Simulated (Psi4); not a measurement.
## Excited-state calculation, with input and output: COS

The run: excited-state calculation of COS, SMILES O=C=S. Method and program: TDDFT (PBE)/cc-pVTZ, RKS (Psi4 1.11).

The geometry comes from this level: GFN2-xTB.

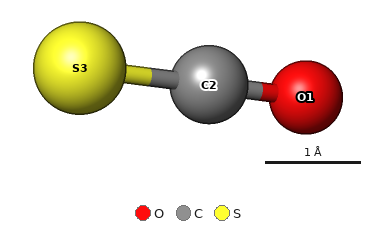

Fig. 1: The structure as given in the input (ball-and-stick view, seen at a tilt; atoms are numbered from 1 in the order of the input).

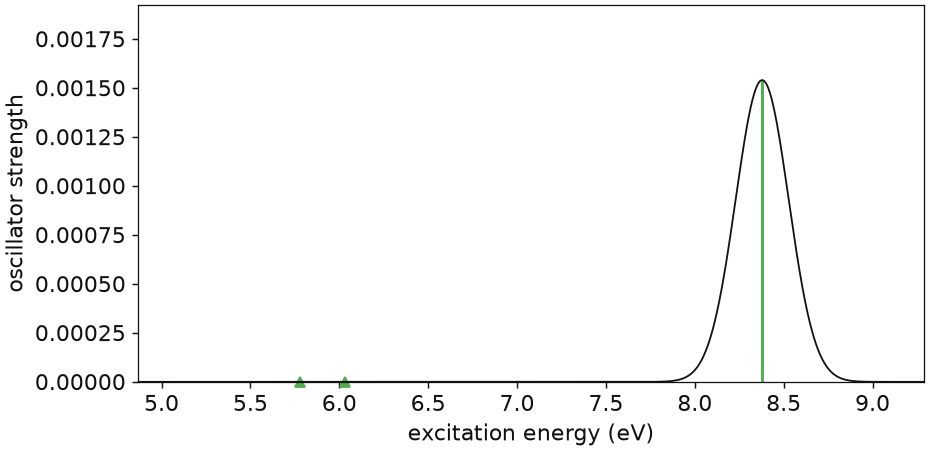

Fig. 2: Computed excitations as sticks (degenerate states added up, dark ones marked on the axis), with a Gaussian envelope of 0.35 eV full width at half maximum, scaled to the tallest. Of the 4 states the lowest lies at 5.78 eV (f = 0.000); the strongest line is at 8.38 eV, or 148 nm (f = 0.002).

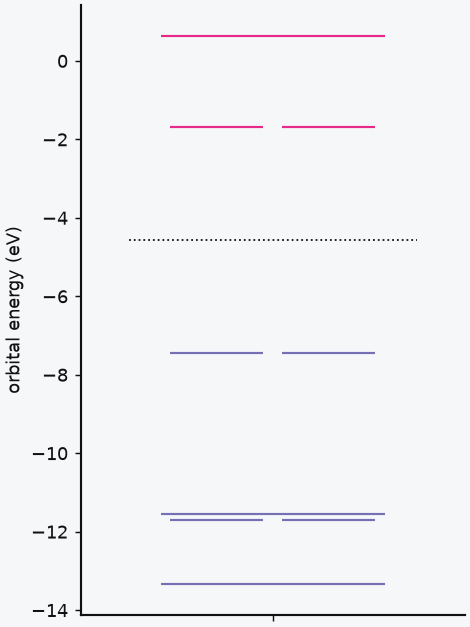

Fig. 3: Orbital energies near the frontier; the dotted line parts filled from empty levels, and levels within 0.02 eV of each other stand side by side. Highest filled −7.45 eV, lowest empty −1.67 eV, 5.78 eV apart.

The input that produced these results follows, with the program's output.

## The input (run.py)
```python
import psi4

psi4.set_memory('1600 MB')
psi4.set_num_threads(1)
psi4.core.set_output_file('cos.out', False)

molecule = psi4.geometry("""
0 1
O      0.917690     0.682680     0.579560
C      0.092740     0.066300     0.058350
S     -1.010430    -0.748980    -0.637910
units angstrom
symmetry c1
""")

options = {'basis': 'cc-pVTZ', 'reference': 'rks', 'puream': True, 'scf_type': 'df', 'dft_radial_points': 99, 'dft_spherical_points': 590, 'df_basis_scf': 'cc-pvqz-jkfit', 'save_jk': True}
psi4.set_options(options)

from psi4.driver.procrouting.response.scf_response import tdscf_excitations
E, wfn = psi4.energy("pbe", return_wfn=True)
states = tdscf_excitations(wfn, states=4, tda=False)
for k, s in enumerate(states, 1):
    print(f"root {k}: {s['EXCITATION ENERGY'] * 27.211386:.4f} eV  f = {s['OSCILLATOR STRENGTH (LEN)']:.4f}  {s['SYMMETRY']}")
print('E =', round(E, 9))
```

Command:
```bash
python run.py
```

## The program's output
```
=> Loading Basis Set <=

    Name: CC-PVTZ
    Role: ORBITAL
    Keyword: BASIS

         ---------------------------------------------------------
                                   SCF
                              RKS Reference
                        1 Threads,   1525 MiB Core
         ---------------------------------------------------------

  ==> Geometry <==

    Molecular point group: c1
    Full point group: Cs

    Geometry (in Angstrom), charge = 0, multiplicity = 1:

       Center              X                  Y                   Z               Mass
    ------------   -----------------  -----------------  -----------------  -----------------
         O            1.409654044149     0.888866773030     0.000000000000    15.994914619570
         C            0.434820839922     0.270945341992     0.000000000000    12.000000000000
         S           -0.868418752320    -0.546373494273    -0.000000000000    31.972071174400

  Running in c1 symmetry.

  Rotational constants: A = 183033.19765  B =      0.20754  C =      0.20754 [cm^-1]
  Rotational constants: A = 5487197221.78253  B =   6221.80340  C =   6221.79635 [MHz]
  Nuclear repulsion =   80.187879623294720

  Charge       = 0
  Multiplicity = 1
  Electrons    = 30
  Nalpha       = 15
  Nbeta        = 15

  ==> Algorithm <==

  SCF Algorithm Type is DF.
  DIIS enabled.
  MOM disabled.
  Fractional occupation disabled.
  Guess Type is SAD.
  Energy threshold   = 1.00e-06
  Density threshold  = 1.00e-06
  Integral threshold = 1.00e-12

  ==> Primary Basis <==

  Basis Set: CC-PVTZ
    Blend: CC-PVTZ
    Number of shells: 32
    Number of basis functions: 94
    Number of Cartesian functions: 109
    Spherical Harmonics?: true
    Max angular momentum: 3

  ==> DFT Potential <==

   => LibXC <=

    Version 7.1.2

   => Composite Functional: PBE <=

    PBE GGA Exchange-Correlation Functional

    Deriv               =              1
    GGA                 =           TRUE
    Meta                =          FALSE

    Exchange Hybrid     =          FALSE
    MP2 Hybrid          =          FALSE

   => Exchange Functionals <=

    1.0000     XC_GGA_X_PBE

   => Correlation Functionals <=

    1.0000     XC_GGA_C_PBE

   => LibXC Density Thresholds  <==

    XC_GGA_C_PBE:  1.00E-12
    XC_GGA_X_PBE:  1.00E-15

   => Molecular Quadrature <=

    Radial Scheme          =       TREUTLER
    Pruning Scheme         =           NONE
    Nuclear Scheme         =       TREUTLER

    Blocking Scheme        =         OCTREE
    BS radius alpha        =              1
    Pruning alpha          =              1
    Radial Points          =             99
    Spherical Points       =            590
    Total Points           =         164730
    Total Blocks           =           1278
    Max Points             =            256
    Max Functions          =             94
    Weights Tolerance      =       1.00E-15

   => Loading Basis Set <=

    Name: CC-PVQZ-JKFIT
    Role: JKFIT
    Keyword: DF_BASIS_SCF

  ==> Integral Setup <==

  DFHelper Memory: AOs need 0.027 GiB; user supplied 0.720 GiB.
  SCF_SUBTYPE=INCORE selected. In-core MEM_DF algorithm will be used.
  Using in-core AOs.

  ==> MemDFJK: Density-Fitted J/K Matrices <==

    J tasked:                   Yes
    K tasked:                    No
    wK tasked:                   No
    Memory [MiB]:               737
    Algorithm:                 Core
    Schwarz Cutoff:           1E-12
    Mask sparsity (%):       0.0000
    Fitting Condition:        1E-10

   => Auxiliary Basis Set <=

  Basis Set: CC-PVQZ-JKFIT
    Blend: CC-PVQZ-JKFIT
    Number of shells: 96
    Number of basis functions: 360
    Number of Cartesian functions: 475
    Spherical Harmonics?: true
    Max angular momentum: 5

  Cached 100.0% of DFT collocation blocks in 0.398 [GiB].

  Minimum eigenvalue in the overlap matrix is 1.1591394369E-03.
  Reciprocal condition number of the overlap matrix is 2.5554682058E-04.
    Using symmetric orthogonalization.

  ==> Pre-Iterations <==

  SCF Guess: Superposition of Atomic Densities via on-the-fly atomic UHF (no occupation information).

   -------------------------
    Irrep   Nso     Nmo
   -------------------------
     A         94      94
   -------------------------
    Total      94      94
   -------------------------

  ==> Iterations <==

                           Total Energy        Delta E     RMS |[F,P]|

   @DF-RKS iter SAD:  -511.10854100472852   -5.11109e+02   0.00000e+00
   @DF-RKS iter   1:  -511.09017167125671    1.83693e-02   7.74131e-03 DIIS/ADIIS
   @DF-RKS iter   2:  -509.99844483598974    1.09173e+00   1.70271e-02 DIIS/ADIIS
   @DF-RKS iter   3:  -511.24523610695769   -1.24679e+00   4.16973e-03 DIIS/ADIIS
   @DF-RKS iter   4:  -511.29014141237940   -4.49053e-02   2.47218e-03 DIIS/ADIIS
   @DF-RKS iter   5:  -511.30555722503112   -1.54158e-02   1.25889e-03 DIIS/ADIIS
   @DF-RKS iter   6:  -511.31397269232201   -8.41547e-03   9.46475e-05 DIIS
   @DF-RKS iter   7:  -511.31400467059797   -3.19783e-05   2.97284e-05 DIIS
   @DF-RKS iter   8:  -511.31400795867137   -3.28807e-06   4.48231e-06 DIIS
   @DF-RKS iter   9:  -511.31400803448219   -7.58108e-08   4.00229e-07 DIIS
  Energy and wave function converged.

  ==> Post-Iterations <==

   Electrons on quadrature grid:
      Ntotal   =   29.9999999412 ; deviation = -5.878e-08

    Orbital Energies [Eh]
    ---------------------

    Doubly Occupied:

       1A    -88.112496     2A    -18.832197     3A    -10.030864
       4A     -7.713364     5A     -5.736395     6A     -5.729735
       7A     -5.729735     8A     -1.050538     9A     -0.759580
      10A     -0.489907    11A     -0.430330    12A     -0.430330
      13A     -0.424860    14A     -0.273847    15A     -0.273846

    Virtual:

      16A     -0.061502    17A     -0.061496    18A      0.023224
      19A      0.096949    20A      0.201044    21A      0.235979
      22A      0.235979    23A      0.287540    24A      0.287540
      25A      0.297629    26A      0.297635    27A      0.309940
      28A      0.428829    29A      0.428832    30A      0.478141
      31A      0.588258    32A      0.610227    33A      0.621280
      34A      0.621280    35A      0.627892    36A      0.627935
      37A      0.953843    38A      1.055406    39A      1.055419
      40A      1.100886    41A      1.391464    42A      1.391464
      43A      1.425396    44A      1.443125    45A      1.443126
      46A      1.470044    47A      1.470055    48A      1.558433
      49A      1.558433    50A      1.712471    51A      1.712471
      52A      1.753758    53A      1.788924    54A      1.788946
      55A      1.802331    56A      1.802332    57A      1.826771
      58A      2.014735    59A      2.014738    60A      2.066936
      61A      2.349072    62A      2.349108    63A      2.438190
      64A      2.543201    65A      2.543201    66A      2.693770
      67A      2.805317    68A      2.805317    69A      2.900898
      70A      2.900898    71A      2.980380    72A      2.980389
      73A      3.439364    74A      3.535188    75A      3.535190
      76A      3.687339    77A      4.062046    78A      4.062069
      79A      4.584127    80A      4.979863    81A      4.979863
      82A      5.065728    83A      5.376400    84A      5.376400
      85A      6.116177    86A      6.116177    87A      6.251244
      88A      6.373949    89A      6.373963    90A      6.669333
      91A      6.669339    92A      6.879108    93A      7.977999
      94A     13.665644

    Final Occupation by Irrep:
              A
    DOCC [    15 ]
    NA   [    15 ]
    NB   [    15 ]

  @DF-RKS Final Energy:  -511.31400803448219

   => Energetics <=

    Nuclear Repulsion Energy =             80.1878796232947195
    One-Electron Energy =                -863.0243678802843306
    Two-Electron Energy =                 310.8752102907849917
    DFT Exchange-Correlation Energy =     -39.3527300682776229
    Empirical Dispersion Energy =           0.0000000000000000
    VV10 Nonlocal Energy =                  0.0000000000000000
    Total Energy =                       -511.3140080344821854

Computation Completed

Properties will be evaluated at   0.000000,   0.000000,   0.000000 [a0]

Properties computed using the SCF density matrix

 Multipole Moments:

 ------------------------------------------------------------------------------------
     Multipole            Electronic (a.u.)      Nuclear  (a.u.)        Total (a.u.)
 ------------------------------------------------------------------------------------

 L = 1.  Multiply by 2.5417464519 to convert [e a0] to [Debye]
 Dipole X            :         -0.2028251           -0.0161433           -0.2189684
 Dipole Y            :         -0.1286746           -0.0101472           -0.1388218
 Dipole Z            :          0.0000000           -0.0000000            0.0000000
 Magnitude           :                                                    0.2592656

 ------------------------------------------------------------------------------------

	total time  =          6 seconds =       0.10 minutes

******************************************************************************************
**********                               WARNING                                **********
**********       The names of excited state variables changed between 1.5       **********
**********     and 1.6. For a quick solution, remove the symmetry specifier     **********
**********   from the variable name. For full details, see 'Notes on Psivars'   **********
**********                        in the documentation.                         **********
******************************************************************************************

         ---------------------------------------------------------
                         TDSCF excitation energies
         ---------------------------------------------------------

  ==> Options <==

     Residual threshold  : 1.0000e-04
     Initial guess       : denominators
     Reference           : RHF
     Solver type         : RPA (Hamiltonian)

  ==> Requested Excitations <==

      4 singlet states with A symmetry

  ==> Seeking the lowest 4 singlet states with A symmetry

                        Generalized Hamiltonian Solver

  ==> Options <==

    Max number of iterations        = 60
    Eigenvector tolerance           = 1.0000e-04
    Max number of expansion vectors = 800

  => Iterations <=
                              Max[D[value]]     Max[|R|]   # vectors
  HamiltonianSolver iter   1:   3.12503e-01  1.17089e-01     16
  HamiltonianSolver iter   2:   4.35377e-03  4.91515e-02     20
  HamiltonianSolver iter   3:   2.04804e-04  1.62539e-02     28
  HamiltonianSolver iter   4:   1.99641e-05  6.95938e-03     34
  HamiltonianSolver iter   5:   2.76163e-06  2.55583e-03     40
  HamiltonianSolver iter   6:   4.11277e-07  1.07592e-03     46
  HamiltonianSolver iter   7:   6.55277e-08  4.09339e-04     48
  HamiltonianSolver iter   8:   8.74348e-09  1.21128e-04     50
  HamiltonianSolver iter   9:   9.97880e-10  4.08772e-05     52      Converged

******************************************************************************************
**********                               WARNING                                **********
**********  Length-gauge rotatory strengths are **NOT** gauge-origin invariant  **********
******************************************************************************************

                                    Excitation Energy         Total Energy        Oscillator Strength             Rotatory Strength
     #   Sym: GS->ES (Trans)        au              eV              au          au (length)    au (velocity)    au (length)    au (velocity)
    ---- -------------------- --------------- --------------- --------------- --------------- --------------- --------------- ---------------
     1        A->A (1 A)       0.21235         5.77828        -511.10166       0.0000          0.0000          0.0000         -0.0000
     2        A->A (1 A)       0.22158         6.02960        -511.09242       0.0000          0.0000          0.0000         -0.0000
     3        A->A (1 A)       0.22158         6.02960        -511.09242       0.0000          0.0000         -0.0000          0.0000
     4        A->A (1 A)       0.30792         8.37897        -511.00609       0.0015          0.0004          0.0000          0.0000

Contributing excitations and de-excitations
Only contributions with abs(coeff) > 1.00e-01 will be printed:

Excited State    1 (1 A):   0.21235 au   214.57 nm f = 0.0000
  Sums of squares: Xssq =  1.000000e+00; Yssq =  2.661671e-08; Xssq - Yssq =  1.000000e+00
     14a  ->  16a    -0.707328 (50.031%)
     15a  ->  17a     0.706885 (49.969%)

Excited State    2 (1 A):   0.22158 au   205.63 nm f = 0.0000
  Sums of squares: Xssq =  1.000742e+00; Yssq =  7.422867e-04; Xssq - Yssq =  1.000000e+00
     14a  ->  16a    -0.706855 (49.964%)
     15a  ->  17a    -0.707298 (50.027%)

Excited State    3 (1 A):   0.22158 au   205.63 nm f = 0.0000
  Sums of squares: Xssq =  1.000742e+00; Yssq =  7.422885e-04; Xssq - Yssq =  1.000000e+00
     14a  ->  17a    -0.707041 (49.991%)
     15a  ->  16a     0.707111 (50.001%)

Excited State    4 (1 A):   0.30792 au   147.97 nm f = 0.0015
  Sums of squares: Xssq =  1.001130e+00; Yssq =  1.130359e-03; Xssq - Yssq =  1.000000e+00
     15a  ->  18a    -0.993328 (98.670%)

******************************************************************************************
**********                               WARNING                                **********
**********       The names of excited state variables changed between 1.5       **********
**********     and 1.6. For a quick solution, remove the symmetry specifier     **********
**********   from the variable name. For full details, see 'Notes on Psivars'   **********
**********                        in the documentation.                         **********
******************************************************************************************
```

## Standard output
```
root 1: 5.7783 eV  f = 0.0000  A
root 2: 6.0296 eV  f = 0.0000  A
root 3: 6.0296 eV  f = 0.0000  A
root 4: 8.3790 eV  f = 0.0015  A
E = -511.314008034
```

## Results in brief

- outcome: converged
- total energy: −511.314008 hartree
- basis functions: 94
- HOMO: −7.45 eV
- LUMO: −1.67 eV
- dipole moment: 0.66 D
- lowest excitation: 5.78 eV
- hardware: 1 thread of Intel Xeon (Sapphire Rapids), 16 GiB of memory available, shared host
- wall time: 25 s
- peak memory: 0.74 GiB
